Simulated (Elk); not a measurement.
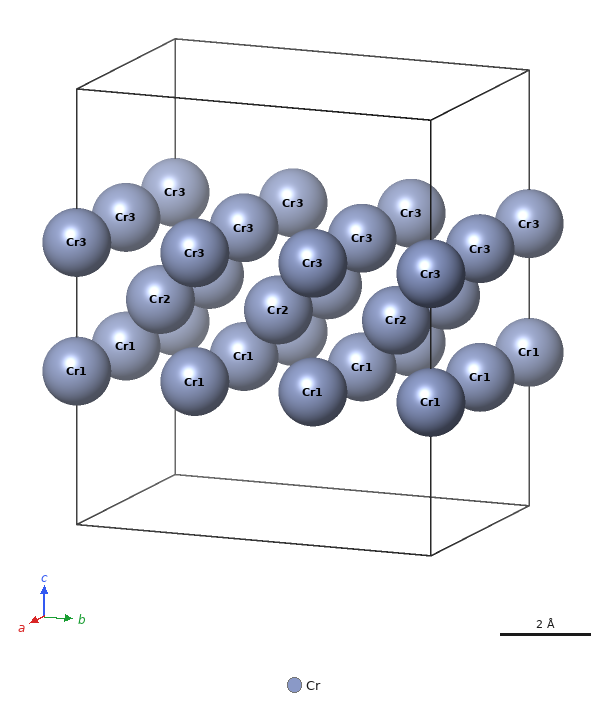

**Figure 1.** The structure (spheres-only view of the 2 × 3 repeat of the cell, with the vacuum cut short, seen slightly off an axis; atoms are numbered from 1 in the order of the input).

Field-gradient calculation, with input and output: Cr

System: Cr (slab, 3 atoms in the cell).
Method: DFT, PBE, all-electron APW+lo, Dirac cores, scalar-relativistic bands, spin-polarised (Elk 11.2.3 (patched build)).

### The input (elk.in)
```
tasks
  0
  41
  31
  115

xctype
  20

rgkmax
  7.0

gmaxvr
  12.0

lmaxapw
  8

lmaxo
  6

lmaxi
  3

nrmtscf
  1.5

nempty
  12

epspot
  1e-06

epsengy
  1e-05

maxscl
  120

lradstp
  4

swidth
  0.00367

reducebf
  0.5

spinpol
  .true.

tshift
  .false.

sppath
  './'

avec
  5.38312311019 0.00000000000 0.00000000000
  0.00000000000 5.38312311019 0.00000000000
  0.00000000000 0.00000000000 29.94951345874

atoms
  1
  'Cr.in'
  3
  -0.000000000000 0.000000000000 0.407425889756   0.000 0.000 -0.500
  0.500000000000 0.500000000000 0.499999997763   0.000 0.000 -0.500
  0.000000000000 0.000000000000 0.592574112480   0.000 0.000 -0.500

ngridk
  12 12 1

plot1d
  2 120
  0.1300000000 0.2900000000 0.0000000000
  0.1300000000 0.2900000000 1.0000000000
```

Run on 2 threads of Arm Neoverse V1, 24 GiB of memory available, shared host.

Launch command:
```bash
OMP_NUM_THREADS=2 elk
```

### Standard output
```
┌─────────────────────────────────┐
│ Elk code version 11.2.3 started │
└─────────────────────────────────┘

Info(readinput): the functional depends on the density's gradient
 twice the muffin-tin radial points are taken where nrmtscf is not given

┌──────────────────┐
│ Current task : 0 │
└──────────────────┘

Info(gndstate): no moment of its own; a second start begins; STATE.OUT holds the state before

┌───────────────────┐
│ Current task : 41 │
└───────────────────┘

Info(potplot):
 1D Coulomb potential plot written to VCL1D.OUT
 1D exchange-correlation potential plot written to VXC1D.OUT
 vertex location lines written to VLINES.OUT

┌───────────────────┐
│ Current task : 31 │
└───────────────────┘

Info(rhoplot):
 1D density plot written to RHO1D.OUT
 vertex location lines written to RHOLINES.OUT

┌────────────────────┐
│ Current task : 115 │
└────────────────────┘

Info(writeefg): electric field gradient written to EFG.OUT

┌──────────────────┐
│ Elk code stopped │
└──────────────────┘
```

### INFO.OUT (set-up, first and last loops)
```
┌─────────────────────────┐
│ Elk code version 11.2.3 │
└─────────────────────────┘

All units are atomic (Hartree, Bohr, etc.)

┌─────────────────────────────────────────────────┐
│ Ground-state run starting from atomic densities │
└─────────────────────────────────────────────────┘

Lattice vectors :
   5.383123110       0.000000000       0.000000000
   0.000000000       5.383123110       0.000000000
   0.000000000       0.000000000       29.94951346

Reciprocal lattice vectors :
   1.167200745       0.000000000       0.000000000
   0.000000000       1.167200745       0.000000000
   0.000000000       0.000000000      0.2097925669

Unit cell volume      :    867.8774329
Brillouin zone volume :   0.2858124938

Muffin-tin inner radius fraction :   0.1000000000E-01

Nuclei treated as point charges

Species : 1 (Cr)
 parameters loaded from : Cr.in
 name : chromium
 nuclear charge    :   -24.00000000
 electronic charge :    24.00000000
 atomic mass :    94783.09202
 muffin-tin radius :    2.260000000
 number of radial points in muffin-tin :    749
 inner part over the whole radius :   0.9223992298E-02
 number on inner part of muffin-tin    :    529
 approximate nuclear radius :   0.6987106690E-04
 number of mesh points to nuclear radius :    261
 atomic positions (lattice), magnetic fields (Cartesian) :
  1 :   0.00000000  0.00000000  0.40742589    0.00000000  0.00000000 -0.50000000
  2 :   0.50000000  0.50000000  0.50000000    0.00000000  0.00000000 -0.50000000
  3 :   0.00000000  0.00000000 -0.40742589    0.00000000  0.00000000 -0.50000000

Total number of atoms per unit cell :    3
Total muffin-tin volume :    145.0558277
 ratio of muffin-tin to unit cell volume :   0.1671386099

Spin treatment :
 spin-polarised
 global magnetic field (Cartesian) :    0.000000000       0.000000000       0.000000000
 collinear magnetisation in z-direction

Number of Bravais lattice symmetries :   16
Number of crystal symmetries         :   16
Crystal has inversion symmetry
Real symmetric eigensolver will be used

k-point grid :     12    12     1
k-point offset :    0.000000000       0.000000000       0.000000000
k-point set is reduced with full crystal symmetry group
Total number of k-points :       28

Muffin-tin radius times maximum |G+k| :    7.000000000
 using average radius
Maximum |G+k| for APW functions       :    3.097345133
Maximum (1/2)|G+k|²                   :    4.796773436
Maximum |G| for potential and density :    12.00000000
Constant for pseudocharge density :    7
 order of it for each species :   14
 order of it for pair densities of each species (exact exchange by exxq0 0: 14) :   10
Radial integration step length :    4

G-vector grid sizes :     21    21   120
Number of G-vectors :    25375

Maximum angular momentum used for
 APW functions            :    8
 outer part of muffin-tin :    6
 inner part of muffin-tin :    3

Total nuclear charge    :   -72.00000000
Total core charge       :    30.00000000
Total valence charge    :    42.00000000
Total excess charge     :    0.000000000
Total electronic charge :    72.00000000

Effective Wigner radius, rₛ :    1.422369496

Number of empty states         :     36
Total number of valence states :    116
Total number of core states    :     30

Third-order local-orbitals added for an l without core states : T
Total number of local-orbitals :     69

Exchange-correlation functional :     20     0     0
 Perdew-Burke-Ernzerhof, Phys. Rev. Lett. 77, 3865 (1996)
 gradient requirement :    1
 generalised gradient approximation (GGA)

Smearing type :    3
 Fermi-Dirac
Smearing width :   0.3670000000E-02
Effective electronic temperature (K) :    1158.894341

Mixing type :    3
 Broyden mixing, J. Phys. A: Math. Gen. 17, L317 (1984)

Kohn-Sham potential initialised from atomic data

┌──────────────────────────────┐
│ Self-consistent loop started │
└──────────────────────────────┘

┌─────────────────┐
│ Loop number : 1 │
└─────────────────┘

Energies :
 Fermi                       :    -0.39765456735857E-01
 sum of occupied eigenvalues :     -1858.1961576628
 electron kinetic            :      3173.3607846298
 core electron kinetic       :      2888.9061227560
 Coulomb                     :     -6182.4773190454
 Coulomb potential           :     -4838.6499360399
 nuclear-nuclear             :      960.00376870237
 electron-nuclear            :     -9452.6767285165
 Hartree                     :      2310.1956407687
 Madelung                    :     -3763.1523510254
 xc potential                :     -192.74424052684
 xc effective B-field        :    -0.97958856760023E-01
 external B-field            :      0.0000000000000
 exchange                    :     -141.88845671764
 correlation                 :     -3.2373862710848
 electron entropic           :    -0.53679931142682E-02
 total energy                :     -3154.2477453974
 (external B-field energy excluded from total)

Charges :
 core                        :    30.00000000
 valence                     :    42.00000000
 interstitial                :    5.384527824
 muffin-tins (core leakage)
  species : 1 (Cr)
   atom 1                    :    21.59891495     ( -0.7546799168E-06)
   atom 2                    :    23.41764228     ( -0.7546776750E-06)
   atom 3                    :    21.59891495     ( -0.7546799168E-06)
 total in muffin-tins        :    66.61547218
 total calculated charge     :    72.00053345
 total charge                :    72.00000000
 error                       :   0.5334537070E-03

Moments :
 interstitial                :   0.3885294934
 muffin-tins
  species : 1 (Cr)
   atom 1                    :    1.408481006
   atom 2                    :   0.8337268359
   atom 3                    :    1.408481006
 total in muffin-tins        :    3.650688848
 total moment                :    4.039218342

┌─────────────────┐
│ Loop number : 2 │
└─────────────────┘

Energies :
 Fermi                       :    -0.37873807183968E-01
 sum of occupied eigenvalues :     -1858.1325366823
 electron kinetic            :      3174.7081597428
 core electron kinetic       :      2889.2923811692
 Coulomb                     :     -6182.8244148072
 Coulomb potential           :     -4841.8363827289
 nuclear-nuclear             :      960.00376870237
 electron-nuclear            :     -9450.1840281404
 Hartree                     :      2307.3558446308
 Madelung                    :     -3761.9062234428
 xc potential                :     -190.84065027731
 xc effective B-field        :    -0.10069770807617
 external B-field            :      0.0000000000000
 exchange                    :     -141.89023660963
 correlation                 :     -3.2359202606198
 electron entropic           :    -0.51705430072874E-02
 total energy                :     -3153.2475824777
 (external B-field energy excluded from total)

Charges :
 core                        :    30.00000000
 valence                     :    42.00000000
 interstitial                :    5.393610683
 muffin-tins (core leakage)
  species : 1 (Cr)
   atom 1                    :    21.68952013     ( -0.7546803165E-06)
   atom 2                    :    23.22734906     ( -0.7546780800E-06)
   atom 3                    :    21.68952013     ( -0.7546803165E-06)
 total in muffin-tins        :    66.60638932
 total calculated charge     :    72.00052266
 total charge                :    72.00000000
 error                       :   0.5226611901E-03

Moments :
 interstitial                :   0.3960685702
 muffin-tins
  species : 1 (Cr)
   atom 1                    :    1.443600767
   atom 2                    :   0.8124412453
   atom 3                    :    1.443600767
 total in muffin-tins        :    3.699642779
 total moment                :    4.095711349

RMS change in Kohn-Sham potential (target) :    4.157489255     (  0.1000000000E-05)
Absolute change in total energy (target)   :    1.000162920     (  0.1000000000E-04)

[... loops left out ...]

┌───────────────────┐
│ Loop number : 101 │
└───────────────────┘

Energies :
 Fermi                       :     0.11326401898389E-01
 sum of occupied eigenvalues :     -1855.9845059273
 electron kinetic            :      3188.7972688714
 core electron kinetic       :      2888.3739082106
 Coulomb                     :     -6194.8768958937
 Coulomb potential           :     -4854.8406237999
 nuclear-nuclear             :      960.00376870237
 electron-nuclear            :     -9461.4091774198
 Hartree                     :      2306.5285128238
 Madelung                    :     -3767.4565839937
 xc potential                :     -189.56622105079
 xc effective B-field        :    -0.37509926454462
 external B-field            :      0.0000000000000
 exchange                    :     -143.25225360400
 correlation                 :     -3.2000567095711
 electron entropic           :    -0.38324889767745E-02
 total energy                :     -3152.5357698248
 (external B-field energy excluded from total)

Charges :
 core                        :    30.00000000
 valence                     :    42.00000000
 interstitial                :    4.567239615
 muffin-tins (core leakage)
  species : 1 (Cr)
   atom 1                    :    22.41392414     ( -0.7546842333E-06)
   atom 2                    :    22.60491211     ( -0.7546849954E-06)
   atom 3                    :    22.41392414     ( -0.7546842333E-06)
 total in muffin-tins        :    67.43276038
 total calculated charge     :    72.00020115
 total charge                :    72.00000000
 error                       :   0.2011527220E-03

Moments :
 interstitial                :   0.7463269503
 muffin-tins
  species : 1 (Cr)
   atom 1                    :    2.773979842
   atom 2                    :   -1.829534995
   atom 3                    :    2.773979842
 total in muffin-tins        :    3.718424689
 total moment                :    4.464751639

RMS change in Kohn-Sham potential (target) :   0.2823111946E-06 (  0.1000000000E-05)
Absolute change in total energy (target)   :   0.8063916994E-05 (  0.1000000000E-04)

Info : total energy with the field's less that of the state before :  -0.2719265867E-01

Convergence targets achieved

┌───────────────────┐
│ Loop number : 102 │
└───────────────────┘

Energies :
 Fermi                       :     0.11326374588746E-01
 sum of occupied eigenvalues :     -1855.9845030107
 electron kinetic            :      3188.7972718096
 core electron kinetic       :      2888.3739099941
 Coulomb                     :     -6194.8768950862
 Coulomb potential           :     -4854.8406284561
 nuclear-nuclear             :      960.00376870237
 electron-nuclear            :     -9461.4091712097
 Hartree                     :      2306.5285074211
 Madelung                    :     -3767.4565808581
 xc potential                :     -189.56621558648
 xc effective B-field        :    -0.37510050902628
 external B-field            :      0.0000000000000
 exchange                    :     -143.25225448256
 correlation                 :     -3.2000566095319
 electron entropic           :    -0.38324817114837E-02
 total energy                :     -3152.5357668504
 (external B-field energy excluded from total)

Charges :
 core                        :    30.00000000
 valence                     :    42.00000000
 interstitial                :    4.567239410
 muffin-tins (core leakage)
  species : 1 (Cr)
   atom 1                    :    22.41392453     ( -0.7546843346E-06)
   atom 2                    :    22.60491153     ( -0.7546859848E-06)
   atom 3                    :    22.41392453     ( -0.7546843346E-06)
 total in muffin-tins        :    67.43276059
 total calculated charge     :    72.00020115
 total charge                :    72.00000000
 error                       :   0.2011530293E-03

Moments :
 interstitial                :   0.7463292004
 muffin-tins
  species : 1 (Cr)
   atom 1                    :    2.773982889
   atom 2                    :   -1.829542222
   atom 3                    :    2.773982889
 total in muffin-tins        :    3.718423555
 total moment                :    4.464752755

┌──────────────────────────────┐
│ Self-consistent loop stopped │
└──────────────────────────────┘

Wrote STATE.OUT
```

### File EVALCORE.OUT
```
Species :    1 (Cr), atom :    1
 n =  1, l =  0, k =  1 :   -215.9637750
 n =  2, l =  0, k =  1 :   -24.41013020
 n =  2, l =  1, k =  1 :   -20.70926806
 n =  2, l =  1, k =  2 :   -20.39154726

Species :    1 (Cr), atom :    2
 n =  1, l =  0, k =  1 :   -215.9729841
 n =  2, l =  0, k =  1 :   -24.42906245
 n =  2, l =  1, k =  1 :   -20.72728822
 n =  2, l =  1, k =  2 :   -20.40963220

Species :    1 (Cr), atom :    3
 n =  1, l =  0, k =  1 :   -215.9637750
 n =  2, l =  0, k =  1 :   -24.41013020
 n =  2, l =  1, k =  1 :   -20.70926806
 n =  2, l =  1, k =  2 :   -20.39154726
```

### File EFG.OUT
```
(electric field gradient tensor is in Cartesian coordinates)


Species :    1 (Cr), atom :    1

 EFG tensor :
  0.2392611813     -0.2467352395E-16  0.2387541643E-16
 -0.2467352395E-16  0.2392611813      0.8629682644E-17
  0.2387541643E-16  0.8629682644E-17 -0.4785223626
 trace :   0.3774758284E-14
 eigenvalues :
 -0.4785223626      0.2392611813      0.2392611813


Species :    1 (Cr), atom :    2

 EFG tensor :
  0.2359281430E-01 -0.9240236328E-17  0.4535745793E-16
 -0.9240236328E-17  0.2359281430E-01  0.3789344752E-16
  0.4535745793E-16  0.3789344752E-16 -0.4718562860E-01
 trace :   0.1179611964E-15
 eigenvalues :
 -0.4718562860E-01  0.2359281430E-01  0.2359281430E-01


Species :    1 (Cr), atom :    3

 EFG tensor :
  0.2392611875      0.1153636200E-16  0.8079798773E-16
  0.1153636200E-16  0.2392611875      0.1709505892E-16
  0.8079798773E-16  0.1709505892E-16 -0.4785223751
 trace :   0.2997602166E-14
 eigenvalues :
 -0.4785223751      0.2392611875      0.2392611875
```

### File LINENGY.OUT
```
Species : 1 (Cr), atom : 1
 APW functions :
  l = 0, energy derivative = 0 :   0.1500000000
  l = 1, energy derivative = 0 :   0.1500000000
  l = 2, energy derivative = 0 :   0.1500000000
  l = 3, energy derivative = 0 :   0.1500000000
  l = 4, energy derivative = 0 :   0.1500000000
  l = 5, energy derivative = 0 :   0.1500000000
  l = 6, energy derivative = 0 :   0.1500000000
  l = 7, energy derivative = 0 :   0.1500000000
  l = 8, energy derivative = 0 :   0.1500000000
 local-orbital functions :
  l.o. = 1, l = 0, energy derivative = 0 :   0.1500000000
  l.o. = 1, l = 0, energy derivative = 1 :   0.1500000000
  l.o. = 2, l = 1, energy derivative = 0 :   0.1500000000
  l.o. = 2, l = 1, energy derivative = 1 :   0.1500000000
  l.o. = 3, l = 2, energy derivative = 0 :   0.1500000000
  l.o. = 3, l = 2, energy derivative = 1 :   0.1500000000
  l.o. = 4, l = 0, energy derivative = 0 :   0.1500000000
  l.o. = 4, l = 0, energy derivative = 0 :   -2.599053969
  l.o. = 5, l = 1, energy derivative = 0 :   0.1500000000
  l.o. = 5, l = 1, energy derivative = 0 :   -1.545595886
  l.o. = 6, l = 2, energy derivative = 0 :   0.1500000000
  l.o. = 6, l = 2, energy derivative = 0 :   0.7920702022E-01
  l.o. = 7, l = 2, energy derivative = 0 :   0.1500000000
  l.o. = 7, l = 2, energy derivative = 1 :   0.1500000000
  l.o. = 7, l = 2, energy derivative = 2 :   0.1500000000

Species : 1 (Cr), atom : 2
 APW functions :
  l = 0, energy derivative = 0 :   0.1500000000
  l = 1, energy derivative = 0 :   0.1500000000
  l = 2, energy derivative = 0 :   0.1500000000
  l = 3, energy derivative = 0 :   0.1500000000
  l = 4, energy derivative = 0 :   0.1500000000
  l = 5, energy derivative = 0 :   0.1500000000
  l = 6, energy derivative = 0 :   0.1500000000
  l = 7, energy derivative = 0 :   0.1500000000
  l = 8, energy derivative = 0 :   0.1500000000
 local-orbital functions :
  l.o. = 1, l = 0, energy derivative = 0 :   0.1500000000
  l.o. = 1, l = 0, energy derivative = 1 :   0.1500000000
  l.o. = 2, l = 1, energy derivative = 0 :   0.1500000000
  l.o. = 2, l = 1, energy derivative = 1 :   0.1500000000
  l.o. = 3, l = 2, energy derivative = 0 :   0.1500000000
  l.o. = 3, l = 2, energy derivative = 1 :   0.1500000000
  l.o. = 4, l = 0, energy derivative = 0 :   0.1500000000
  l.o. = 4, l = 0, energy derivative = 0 :   -2.609766272
  l.o. = 5, l = 1, energy derivative = 0 :   0.1500000000
  l.o. = 5, l = 1, energy derivative = 0 :   -1.555423598
  l.o. = 6, l = 2, energy derivative = 0 :   0.1500000000
  l.o. = 6, l = 2, energy derivative = 0 :   0.6976122793E-01
  l.o. = 7, l = 2, energy derivative = 0 :   0.1500000000
  l.o. = 7, l = 2, energy derivative = 1 :   0.1500000000
  l.o. = 7, l = 2, energy derivative = 2 :   0.1500000000

Species : 1 (Cr), atom : 3
 APW functions :
  l = 0, energy derivative = 0 :   0.1500000000
  l = 1, energy derivative = 0 :   0.1500000000
  l = 2, energy derivative = 0 :   0.1500000000
  l = 3, energy derivative = 0 :   0.1500000000
  l = 4, energy derivative = 0 :   0.1500000000
  l = 5, energy derivative = 0 :   0.1500000000
  l = 6, energy derivative = 0 :   0.1500000000
  l = 7, energy derivative = 0 :   0.1500000000
  l = 8, energy derivative = 0 :   0.1500000000
 local-orbital functions :
  l.o. = 1, l = 0, energy derivative = 0 :   0.1500000000
  l.o. = 1, l = 0, energy derivative = 1 :   0.1500000000
  l.o. = 2, l = 1, energy derivative = 0 :   0.1500000000
  l.o. = 2, l = 1, energy derivative = 1 :   0.1500000000
  l.o. = 3, l = 2, energy derivative = 0 :   0.1500000000
  l.o. = 3, l = 2, energy derivative = 1 :   0.1500000000
  l.o. = 4, l = 0, energy derivative = 0 :   0.1500000000
  l.o. = 4, l = 0, energy derivative = 0 :   -2.599053969
  l.o. = 5, l = 1, energy derivative = 0 :   0.1500000000
  l.o. = 5, l = 1, energy derivative = 0 :   -1.545595886
  l.o. = 6, l = 2, energy derivative = 0 :   0.1500000000
  l.o. = 6, l = 2, energy derivative = 0 :   0.7920702022E-01
  l.o. = 7, l = 2, energy derivative = 0 :   0.1500000000
  l.o. = 7, l = 2, energy derivative = 1 :   0.1500000000
  l.o. = 7, l = 2, energy derivative = 2 :   0.1500000000
```

### Results in brief

```json
{"quantity": "outcome", "value": "converged"}
{"quantity": "total energy", "value": "−3152.535767 hartree"}
{"quantity": "Fermi energy", "value": "0.011326 hartree"}
{"quantity": "wall time", "value": "5.3 min (CPU time 10 min)"}
{"quantity": "peak memory", "value": "0.12 GiB"}
```

### Notes

The electronic state found may not be the lowest one.
